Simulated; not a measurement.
# Slab bands of Sr(111), 13 layers

Aim: the slab bands of Sr(111), 13 layers, with their weight on the outer layers.

Calculated with an electronic-structure code; plane-wave DFT, PBE, built-in PAW, in the first sound run; inputs show where later runs differ.

## 1. Starting point

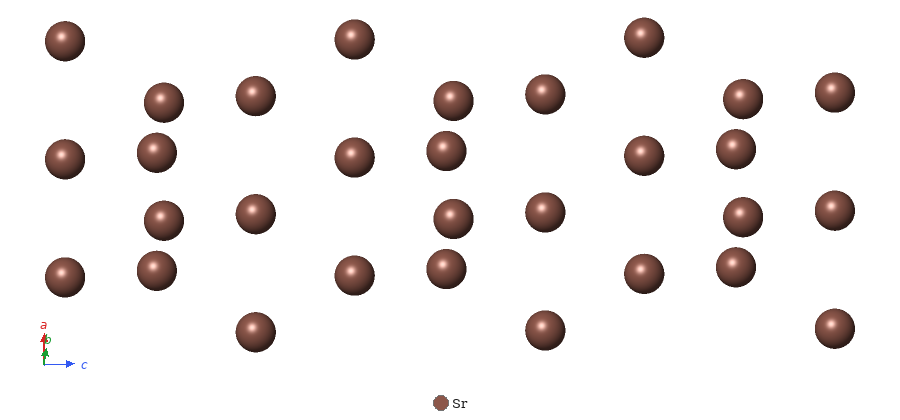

The starting structure, seen in part (strontium brown). Drawn is a stretch of 28 Å of the 42 Å that the atoms span along c, seen along the normal of the ac plane, with neighbouring cells across it.

The cell holds 13 atoms: 13 Sr. Cell: a = 4.299 Å, b = 4.299 Å, c = 60.123 Å, α = 90.0°, β = 90.0°, γ = 60.0°. Vacuum lies along c.

## 2. Relaxing the slab

The structure is relaxed first, because levels and dipoles at a surface follow the positions of the outer atoms.

Contents of input.yaml:

```yaml
crystal:
  lattice:
    - [4.2992092296, 0.0, 0.0]
    - [2.1496046148, 3.723224409, 0.0]
    - [0.0, 0.0, 60.1234756401]
  atoms:
    - { symbol: Sr, position: [0.0, 0.0, 0.1496919449] }
    - { symbol: Sr, position: [0.3333333333, 0.3333333333, 0.2080766207] }
    - { symbol: Sr, position: [0.6666666667, 0.6666666667, 0.2664612966] }
    - { symbol: Sr, position: [0.0, 0.0, 0.3248459724] }
    - { symbol: Sr, position: [0.3333333333, 0.3333333333, 0.3832306483] }
    - { symbol: Sr, position: [0.6666666667, 0.6666666667, 0.4416153241] }
    - { symbol: Sr, position: [0.0, 0.0, 0.5] }
    - { symbol: Sr, position: [0.3333333333, 0.3333333333, 0.5583846759] }
    - { symbol: Sr, position: [0.6666666667, 0.6666666667, 0.6167693517] }
    - { symbol: Sr, position: [0.0, 0.0, 0.6751540276] }
    - { symbol: Sr, position: [0.3333333333, 0.3333333333, 0.7335387034] }
    - { symbol: Sr, position: [0.6666666667, 0.6666666667, 0.7919233793] }
    - { symbol: Sr, position: [0.0, 0.0, 0.8503080551] }
kpoints:
  mp_grid: { grid: [12, 12, 1] }
hamiltonian:
  xc: pbe
scf:
  occupations: { method: fermi_dirac, width: 0.1 }
  convergence: { dr2_threshold: 1.0e-08 }
efield:
  axis: 3
  dipole_correction: true
  ramp_position: 0.97
  ramp_width: 0.06
relax:
  f_tol: 0.01
  max_steps: 60
  constraints: [{ sites: [3, 4, 5, 6, 7, 8, 9] }]
output:
  write_potential: true
  write_density: true
  volumetric_format: npy
```

On the command line:

```console
$ dft run input.yaml --threads 4 --pin off --max-ram 12288MiB --backend cpu --events-out ev --progress --plain --runs-dir out
```

Numbers of over 12 decimals in the logs are rounded to 6 here.

The program printed:

```text
Engine: dft, aarch64-unknown-linux-gnu
Pseudopotentials: kind: paw
Pseudopotential: Sr, paw, valence charge 10, recommended cutoff 420 eV (normal), Sr.paw
Functional definition: PBE
  parameter kappa = 0.804
  parameter beta = 0.066725
  exchange = pbe_x(kappa = kappa, mu = beta*pi^2/3)
  correlation = pbe_c(beta = beta)
Crystal: 13 atoms, lattice volume = 962.392 Å³
Basis set: ecut = 420 eV, 18687 PW (Γ), exchange–correlation on 60×60×810 points (8 copies of the dense FFT grid, shifted against one another)
Bands: 78, of which v1, the nominal top of the filled ones, is band 65 counted from 1 (64 counted from 0)
Symmetry: 6 space group operations
k-points: 19 of 144 (time reversal used)
Non-local potential: Sr, projectors of the file, l = 0: 3, l = 1: 2, l = 2: 2
PAW form: soft (Blöchl's): semilocal exchange-correlation on the pseudo side does not see the compensation charge
PAW one-centre angular grid: Sr, 110 points (default); XC on 64 Gauss nodes
Initial density: superposition of atomic densities (neutral atoms: chi_scale 0, normalization atom), corrected by the library's trained network
Initial wavefunctions: pseudopotential atomic-orbital guess
Functional: x = pbe(κ = 0.804, μ = 0.219515), c = pbe(β = 0.066725)
SCF iter   1: F=—  HF=-46074.557311 eV  |F-HF|=—  |Δ(HF+E_count)|=         —  Δρ=2.40e-3  dr2=1.43e1  ethr=1.77e-3  p=0.000 e·Å  D=3.00e-13 V/Å  ΔV_dip=-0.00 eV  dr2_dipole=1.24e-9  V_vac-E_F(+/−)=2.52/2.52 eV  ⟨swp⟩=15.2  Hψ=21843  notcnv=0
efield: sawtooth ramp at fractional position 0.9700 (set: `efield.ramp_position`, or a place that a band, a saddle search or an elastic batch's reference lends), width 0.0600; the density the first Hamiltonian is built on has a dipole p = 0.000 e·Å; the dipole correction subtracts the counter field D = 3.00e-13 V/Å, which shifts the + side's vacuum level by -0.00 eV against the − side's; the planar-averaged density in the ramp window peaks in size at 3.6e-5 e/Å³
automatic band count: the SCF goes on with 91 bands, as 78 were too few: the levels above may hold too much charge
preconditioner: auto → LDOS  [metal: Δε(μ)=0.020 eV  Ē_g=2.262 eV  σ=0.100 eV  W_gap=0.05  n_scr=150 (ndim 8)  ℏωp=6.1 eV  f_vac=0.219  D(μ)=18.05/eV (n_scr^D=124)  β→1.0]
SCF iter   2: F=—  HF=-46074.461266 eV  |F-HF|=—  |Δ(HF+E_count)|=   9.60e-2  Δρ=5.97e-4  dr2=7.81e-2  ethr=1.77e-3  p=0.000 e·Å  D=7.62e-7 V/Å  ΔV_dip=-0.00 eV  dr2_dipole=1.75e-8  V_vac-E_F(+/−)=2.67/2.67 eV  ⟨swp⟩=1.6  Hψ=2013  notcnv=0
SCF iter   3: F=—  HF=-46074.461554 eV  |F-HF|=—  |Δ(HF+E_count)|=   2.88e-4  Δρ=3.27e-4  dr2=7.87e-3  ethr=6.01e-5  p=0.000 e·Å  D=2.06e-6 V/Å  ΔV_dip=-0.00 eV  dr2_dipole=7.35e-10  V_vac-E_F(+/−)=2.69/2.69 eV  ⟨swp⟩=2.7  Hψ=1889  notcnv=0
SCF iter   4: F=—  HF=-46074.461579 eV  |F-HF|=—  |Δ(HF+E_count)|=   2.43e-5  Δρ=8.76e-5  dr2=1.35e-4  ethr=6.05e-6  p=0.000 e·Å  D=1.74e-6 V/Å  ΔV_dip=-0.00 eV  dr2_dipole=1.18e-9  V_vac-E_F(+/−)=2.70/2.70 eV  ⟨swp⟩=2.3  Hψ=2445  notcnv=0
SCF iter   5: F=—  HF=-46074.461622 eV  |F-HF|=—  |Δ(HF+E_count)|=   4.32e-5  Δρ=1.81e-5  dr2=1.87e-5  ethr=1.04e-7  p=0.000 e·Å  D=9.16e-7 V/Å  ΔV_dip=-0.00 eV  dr2_dipole=1.35e-9  V_vac-E_F(+/−)=2.71/2.71 eV  ⟨swp⟩=2.6  Hψ=3098  notcnv=0
SCF iter   6: F=—  HF=-46074.461593 eV  |F-HF|=—  |Δ(HF+E_count)|=   2.83e-5  Δρ=8.86e-6  dr2=2.41e-6  ethr=1.44e-8  p=0.000 e·Å  D=2.84e-7 V/Å  ΔV_dip=-0.00 eV  dr2_dipole=2.51e-10  V_vac-E_F(+/−)=2.71/2.71 eV  ⟨swp⟩=2.6  Hψ=2977  notcnv=0
SCF iter   7: F=—  HF=-46074.460886 eV  |F-HF|=—  |Δ(HF+E_count)|=   7.07e-4  Δρ=2.05e-6  dr2=9.31e-8  ethr=1.85e-9  p=0.000 e·Å  D=1.85e-7 V/Å  ΔV_dip=-0.00 eV  dr2_dipole=1.38e-11  V_vac-E_F(+/−)=2.71/2.71 eV  ⟨swp⟩=2.0  Hψ=2603  notcnv=0
SCF iter   8: F=-46074.460886 eV  HF=-46074.460886 eV  |F-HF|=2.02e-9  |Δ(HF+E_count)|=   2.49e-8  Δρ=5.30e-7  dr2=8.90e-9  ethr=7.69e-12  p=0.000 e·Å  D=8.88e-8 V/Å  ΔV_dip=-0.00 eV  dr2_dipole=6.66e-13  V_vac-E_F(+/−)=2.71/2.71 eV  ⟨swp⟩=10.9  Hψ=12796  notcnv=0
SCF 1 converged in 8 iterations: F = -46074.460886 eV  dr2 = 8.90e-9
  greatest PAW one-centre occupation: 0.988 electrons in one spin orbital (limit 2), on the Sr atom at site 0 (counted from 0), in its partial waves of l = 0
relax step   1: F+E_penalty+E_count = -46074.46088635 eV  Δ(F+E_penalty+E_count) = +0.000e0 eV  max|allowed force component| = 7.825e-2 eV/Å  Δτ_max = 0.0000 Å  (8 SCF iters, accepted)
Bands: 91, of which v1, the nominal top of the filled ones, is band 65 counted from 1 (64 counted from 0)
Initial density: handed on by an earlier stage of this run
Initial wavefunctions: those handed on with the density
iter 1 solved again at ethr=9.66e-5 eV; its pass at ethr=3.10e-3 eV (dr2=1.26e-1 eV) is discarded
SCF iter   1: F=—  HF=-46074.469337 eV  |F-HF|=—  |Δ(HF+E_count)|=         —  Δρ=4.65e-4  dr2=3.99e-2  ethr=9.66e-5  p=0.000 e·Å  D=8.88e-8 V/Å  ΔV_dip=-0.00 eV  dr2_dipole=3.93e-11  V_vac-E_F(+/−)=2.71/2.71 eV  ⟨swp⟩=2.0  Hψ=5415  notcnv=0
efield: sawtooth ramp at fractional position 0.9700 (set: `efield.ramp_position`, or a place that a band, a saddle search or an elastic batch's reference lends), width 0.0600; the density the first Hamiltonian is built on has a dipole p = 0.000 e·Å; the dipole correction subtracts the counter field D = 8.88e-8 V/Å, which shifts the + side's vacuum level by -0.00 eV against the − side's; the planar-averaged density in the ramp window peaks in size at 5.4e-6 e/Å³
preconditioner: auto → LDOS  [metal: Δε(μ)=0.024 eV  Ē_g=2.261 eV  σ=0.100 eV  W_gap=0.06  n_scr=150 (ndim 8)  ℏωp=6.1 eV  f_vac=0.224  D(μ)=17.45/eV (n_scr^D=112)  β→1.0]
SCF iter   2: F=—  HF=-46074.467784 eV  |F-HF|=—  |Δ(HF+E_count)|=   1.55e-3  Δρ=1.44e-4  dr2=1.17e-3  ethr=3.07e-5  p=0.000 e·Å  D=4.05e-7 V/Å  ΔV_dip=-0.00 eV  dr2_dipole=3.89e-11  V_vac-E_F(+/−)=2.67/2.67 eV  ⟨swp⟩=1.3  Hψ=1756  notcnv=0
SCF iter   3: F=—  HF=-46074.467888 eV  |F-HF|=—  |Δ(HF+E_count)|=   1.04e-4  Δρ=5.68e-5  dr2=2.11e-4  ethr=8.97e-7  p=0.000 e·Å  D=1.18e-7 V/Å  ΔV_dip=-0.00 eV  dr2_dipole=3.68e-11  V_vac-E_F(+/−)=2.69/2.69 eV  ⟨swp⟩=2.6  Hψ=2886  notcnv=0
SCF iter   4: F=—  HF=-46074.467894 eV  |F-HF|=—  |Δ(HF+E_count)|=   6.03e-6  Δρ=2.24e-5  dr2=1.77e-5  ethr=1.62e-7  p=0.000 e·Å  D=1.21e-7 V/Å  ΔV_dip=-0.00 eV  dr2_dipole=8.74e-16  V_vac-E_F(+/−)=2.69/2.69 eV  ⟨swp⟩=2.0  Hψ=2761  notcnv=0
SCF iter   5: F=—  HF=-46074.467863 eV  |F-HF|=—  |Δ(HF+E_count)|=   3.09e-5  Δρ=4.96e-6  dr2=8.61e-7  ethr=1.36e-8  p=-0.000 e·Å  D=-3.54e-8 V/Å  ΔV_dip=0.00 eV  dr2_dipole=1.14e-11  V_vac-E_F(+/−)=2.69/2.69 eV  ⟨swp⟩=2.0  Hψ=2936  notcnv=0
[...]
relax step   2: F+E_penalty+E_count = -46074.46715523 eV  Δ(F+E_penalty+E_count) = -6.269e-3 eV  max|allowed force component| = 5.087e-2 eV/Å  Δτ_max = 0.0639 Å  (8 SCF iters, accepted)
SCF iter   1: F=—  HF=-46074.465599 eV  |F-HF|=—  |Δ(HF+E_count)|=         —  Δρ=9.51e-4  dr2=7.33e-1  ethr=1.17e-3  p=0.000 e·Å  D=9.82e-9 V/Å  ΔV_dip=-0.00 eV  dr2_dipole=7.81e-7  V_vac-E_F(+/−)=2.70/2.70 eV  ⟨swp⟩=6.3  Hψ=4455  notcnv=1
efield: sawtooth ramp at fractional position 0.9700 (set: `efield.ramp_position`, or a place that a band, a saddle search or an elastic batch's reference lends), width 0.0600; the density the first Hamiltonian is built on has a dipole p = 0.000 e·Å; the dipole correction subtracts the counter field D = 9.82e-9 V/Å, which shifts the + side's vacuum level by -0.00 eV against the − side's; the planar-averaged density in the ramp window peaks in size at 4.6e-6 e/Å³
preconditioner: auto → LDOS  [metal: Δε(μ)=0.026 eV  Ē_g=2.266 eV  σ=0.100 eV  W_gap=0.06  n_scr=150 (ndim 8)  ℏωp=6.1 eV  f_vac=0.228  D(μ)=17.21/eV (n_scr^D=100)  β→1.0]
SCF iter   2: F=—  HF=-46074.477388 eV  |F-HF|=—  |Δ(HF+E_count)|=   1.18e-2  Δρ=6.37e-4  dr2=9.58e-1  ethr=5.64e-4  p=-0.000 e·Å  D=-2.60e-7 V/Å  ΔV_dip=0.00 eV  dr2_dipole=9.36e-7  V_vac-E_F(+/−)=2.60/2.60 eV  ⟨swp⟩=2.1  Hψ=2063  notcnv=0
SCF iter   3: F=—  HF=-46074.472575 eV  |F-HF|=—  |Δ(HF+E_count)|=   4.81e-3  Δρ=2.65e-4  dr2=1.49e-1  ethr=5.64e-4  p=0.000 e·Å  D=1.63e-7 V/Å  ΔV_dip=-0.00 eV  dr2_dipole=1.47e-7  V_vac-E_F(+/−)=2.64/2.64 eV  ⟨swp⟩=1.0  Hψ=1729  notcnv=0
SCF iter   4: F=—  HF=-46074.472308 eV  |F-HF|=—  |Δ(HF+E_count)|=   2.67e-4  Δρ=1.54e-4  dr2=4.29e-2  ethr=1.14e-4  p=0.000 e·Å  D=5.50e-7 V/Å  ΔV_dip=-0.00 eV  dr2_dipole=2.35e-8  V_vac-E_F(+/−)=2.67/2.67 eV  ⟨swp⟩=1.0  Hψ=1729  notcnv=0
SCF iter   5: F=—  HF=-46074.472162 eV  |F-HF|=—  |Δ(HF+E_count)|=   1.46e-4  Δρ=7.03e-5  dr2=1.14e-2  ethr=3.30e-5  p=0.000 e·Å  D=4.71e-7 V/Å  ΔV_dip=-0.00 eV  dr2_dipole=1.03e-8  V_vac-E_F(+/−)=2.67/2.67 eV  ⟨swp⟩=1.0  Hψ=1729  notcnv=0
SCF iter   6: F=—  HF=-46074.472110 eV  |F-HF|=—  |Δ(HF+E_count)|=   5.13e-5  Δρ=1.17e-5  dr2=1.06e-5  ethr=8.75e-6  p=0.000 e·Å  D=1.83e-8 V/Å  ΔV_dip=-0.00 eV  dr2_dipole=3.25e-11  V_vac-E_F(+/−)=2.67/2.67 eV  ⟨swp⟩=1.0  Hψ=1729  notcnv=0
SCF iter   7: F=—  HF=-46074.471414 eV  |F-HF|=—  |Δ(HF+E_count)|=   6.97e-4  Δρ=4.21e-6  dr2=1.67e-5  ethr=8.12e-9  p=0.000 e·Å  D=3.97e-8 V/Å  ΔV_dip=-0.00 eV  dr2_dipole=6.31e-12  V_vac-E_F(+/−)=2.67/2.67 eV  ⟨swp⟩=2.8  Hψ=3062  notcnv=0
SCF iter   8: F=—  HF=-46074.471413 eV  |F-HF|=—  |Δ(HF+E_count)|=   1.27e-7  Δρ=1.40e-6  dr2=2.11e-6  ethr=8.12e-9  p=-0.000 e·Å  D=-3.50e-8 V/Å  ΔV_dip=0.00 eV  dr2_dipole=3.91e-12  V_vac-E_F(+/−)=2.67/2.67 eV  ⟨swp⟩=1.0  Hψ=1729  notcnv=0
SCF iter   9: F=—  HF=-46074.471413 eV  |F-HF|=—  |Δ(HF+E_count)|=   8.11e-9  Δρ=8.04e-7  dr2=3.31e-8  ethr=1.63e-9  p=-0.000 e·Å  D=-2.35e-8 V/Å  ΔV_dip=0.00 eV  dr2_dipole=5.62e-12  V_vac-E_F(+/−)=2.67/2.67 eV  ⟨swp⟩=1.0  Hψ=1729  notcnv=0
SCF iter  10: F=-46074.471413 eV  HF=-46074.471413 eV  |F-HF|=1.43e-9  |Δ(HF+E_count)|=   2.98e-9  Δρ=2.17e-7  dr2=1.99e-9  ethr=7.69e-12  p=-0.000 e·Å  D=-4.01e-8 V/Å  ΔV_dip=0.00 eV  dr2_dipole=9.14e-13  V_vac-E_F(+/−)=2.67/2.67 eV  ⟨swp⟩=10.2  Hψ=11953  notcnv=0
SCF 3 converged in 10 iterations: F = -46074.471413 eV  dr2 = 1.99e-9
relax step   3: F+E_penalty+E_count = -46074.47141340 eV  Δ(F+E_penalty+E_count) = -4.258e-3 eV  max|allowed force component| = 6.891e-3 eV/Å  Δτ_max = 0.1232 Å  (10 SCF iters, accepted)
NSCF: frozen V_eff on 19 k-points
the band table was solved once a step of the walk had ended and its energy, with any forces and stress, was formed, with the checks that follow a solve (9326 applications of the Hamiltonian). They found nothing against the state; the energy, forces and stress were not computed again (output.eigenvalues in the input reference)
WARN: The output density's exchange-correlation potential varies sharply where the density is thin. Do not read a vacuum level from v_tot or v_xc, or from such a field of the output density. On a cell that repeats whose density bears no net charge and no dipole along the vacuum's axis use v_es (v_loc + v_h of the components); under efield.dipole_correction with no amplitude use v_es + v_field, which holds any externa [...]
SCF converged after 10 iterations
Free energy (F): -46074.471413 eV
Harris-Foulkes:  -46074.471413 eV  (|F-HF|=1.43e-9)
Internal energy: -46073.897459 eV  (E = F + TS)
E sigma→0 (E₀):  -46074.184436 eV
Entropy (-TS):   -0.573955 eV (-44.150 meV/atom)
Fermi energy:    3.120895 eV
Dipole field:    D = -0.000001 V/Å  (p = -0.000003 e·Å, saw-weighted, corrected)
Work function:   Φ+ = 2.6726 eV   Φ− = 2.6726 eV
Levels:          The Fermi level and band energies are counted from a zero that moves with the ramp; work functions are not
--- Per-component energies (eV) ---
  E_band       = -2029.866322
  E_kinetic    = 3136.292147
  E_local      = -68274.438816  (includes V_loc(G=0)·N_el)
  E_nonlocal   = 2637.213732
  E_hartree    = 31534.206003
  E_xc         = -2224.369212
  E_vxc        = -2068.077001  (∫ρ·V_xc dr)
  E_paw        = -35031.304713  (= ΣΔE_a)
  E_vpaw       = -529.275054  (= ΣTr[D̂ρ^β])
  E_aug_tail   = -0.000015  (compensation charges beyond the density's cutoff)
  E_efield     = 0.000000  (sawtooth field / dipole correction)
  E_vefield    = 0.000000  (∫n·V_field dr)
  E_ewald      = 22148.503416
  E_smearing   = -0.573955  (= −TS)
  E_closure    = -0.000000  (closes the sum)
  Σ components = -46074.471413   (vs F -46074.471413, Δ=0.00e0)
--- Forces (eV/Å), atoms counted from 1 ---
  atom   1  Sr    -0.00000000     0.00000000    -0.00624856
  atom   2  Sr     0.00000000     0.00000000     0.00689066
  atom   3  Sr     0.00000000    -0.00000000    -0.00235635
  atom   4  Sr     0.00000000    -0.00000000     0.02525896
  atom   5  Sr     0.00000000    -0.00000000     0.00016505
  atom   6  Sr    -0.00000000    -0.00000000    -0.00025265
  atom   7  Sr     0.00000000    -0.00000000     0.00000004
  atom   8  Sr     0.00000000     0.00000000     0.00025247
  atom   9  Sr    -0.00000000     0.00000000    -0.00016531
  atom  10  Sr    -0.00000000     0.00000000    -0.02525772
  atom  11  Sr    -0.00000000     0.00000000     0.00235751
  atom  12  Sr     0.00000000     0.00000000    -0.00688543
  atom  13  Sr     0.00000000    -0.00000000     0.00624116
  max |Σ_I F_I| component: 1.77e-7 eV/Å
--- Band table (eV; the first three rows and the last of 19) ---
  k-point 0: bands = [... 61 lower, 1.2728, 1.5494, 1.7942, 1.9705, 3.2097, 3.2884, 3.4012, 3.5563, ... 22 higher]
  k-point 1: bands = [... 61 lower, 1.3620, 1.6401, 1.8887, 2.0709, 3.2052, 3.2949, 3.4174, 3.5738, ... 22 higher]
  k-point 2: bands = [... 61 lower, 1.6148, 1.8954, 2.1535, 2.3545, 3.1964, 3.3136, 3.4637, 3.6265, ... 22 higher]
  k-point 18: bands = [... 61 lower, 3.0621, 3.0621, 3.1148, 3.1482, 3.1482, 3.1779, 3.2336, 3.2336, ... 22 higher]
--- Relaxed structure (3 steps of the walk, 3 accepted, 0 SCFs on fresh bases) ---
  F+E_penalty+E_count = -46074.47141340 eV   max|allowed force component| = 6.891e-3 eV/Å
  atoms:
    - { symbol: Sr, position: [5.57974690852699e-18, 0, 0.152804] }
    - { symbol: Sr, position: [0.333333, 0.333333, 0.209220] }
    - { symbol: Sr, position: [0.666667, 0.666667, 0.267081] }
    - { symbol: Sr, position: [0.0, 0.0, 0.324846] }
    - { symbol: Sr, position: [0.333333, 0.333333, 0.383231] }
    - { symbol: Sr, position: [0.666667, 0.666667, 0.441615] }
    - { symbol: Sr, position: [0.0, 0.0, 0.500000] }
    - { symbol: Sr, position: [0.333333, 0.333333, 0.5583846759] }
    - { symbol: Sr, position: [0.666667, 0.666667, 0.616769] }
    - { symbol: Sr, position: [0.0, 0.0, 0.675154] }
    - { symbol: Sr, position: [0.333333, 0.333333, 0.732919] }
    - { symbol: Sr, position: [0.666667, 0.666667, 0.790780] }
    - { symbol: Sr, position: [-5.5793701371195935e-18, 0, 0.847196] }
```

It took 3 min on 4 threads of Arm Neoverse V1, shared host; peak memory 2.5 GiB; 12 min of CPU time.

Step by step:

```
step  energy less that of the first step (eV)  largest force component (eV/Å)
   1                                   0.0000                          0.0782
   2                                  -0.0063                          0.0509
   3                                  -0.0105                          0.0069
```

Forces are held to the 6 operations that the run works with; a distortion that breaks them can't arise in this run.

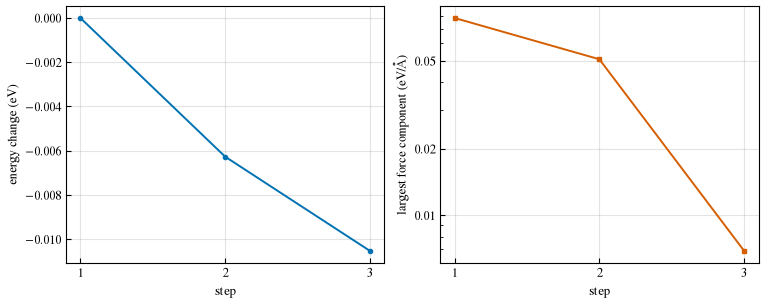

Energy and largest force along the relaxation.

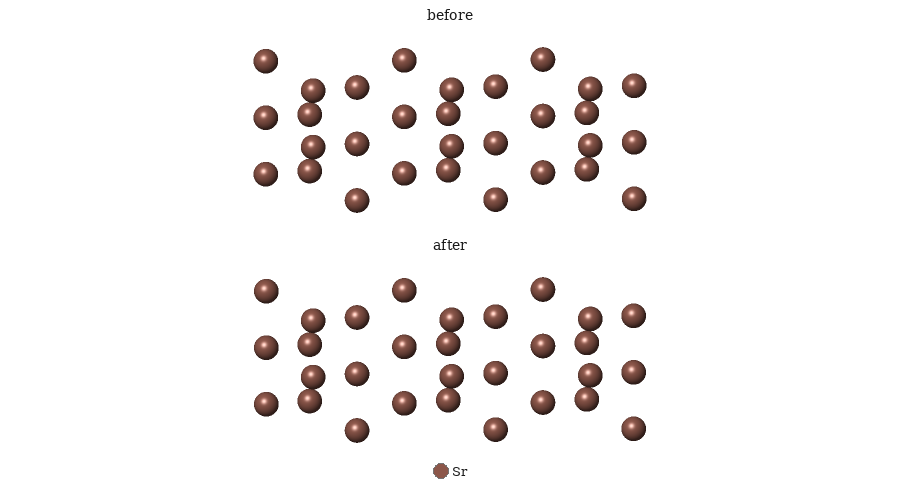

Before and after, at one scale. Drawn is a stretch of 28 Å of the 42 Å that the atoms span along c, seen along the normal of the ac plane, with neighbouring cells across it.

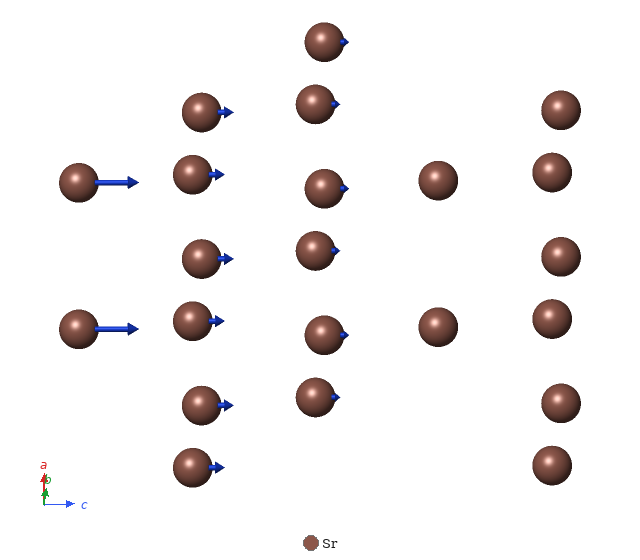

Displacements in the relaxation, exaggerated; the longest in the cell stands for 0.19 Å. Drawn is a stretch of 14 Å of the 42 Å that the atoms span along c, seen along the normal of the ac plane, with neighbouring cells across it.

The atoms that moved most (Å):

```
atom     dx     dy      dz  length
 Sr1  0.000  0.000   0.187   0.187
Sr13  0.000  0.000  -0.187   0.187
 Sr2  0.000  0.000   0.069   0.069
Sr12  0.000  0.000  -0.069   0.069
 Sr3  0.000  0.000   0.037   0.037
Sr11  0.000  0.000  -0.037   0.037
```

This step gave:

| Property | Result |
| --- | --- |
| energy at zero smearing | -46074.1844 eV |
| work function, upper face | 2.673 eV |

The relaxation took 3 steps and lowered the energy by 0.011 eV; the largest force on the free atoms ends at 0.0069 eV/Å.

The work function of the upper face is 2.67 eV.

(Part 1 of 3 ends here.)

[Logs are printed without paths, hosts, clocks, repeated set-up lines and the standing remarks that a program may print on its own settings, such as how far it seeks lower states.]

[Hosts, paths, dates, database ids (printed as entryN), source tags and the programs' standing remarks are cut or masked in the printed files.]

[Maps of the electrostatic potential energy from the program leave out the sawtooth potential of an applied field or a dipole correction, so their vacuum need not be flat; planar profiles and work functions include it.]
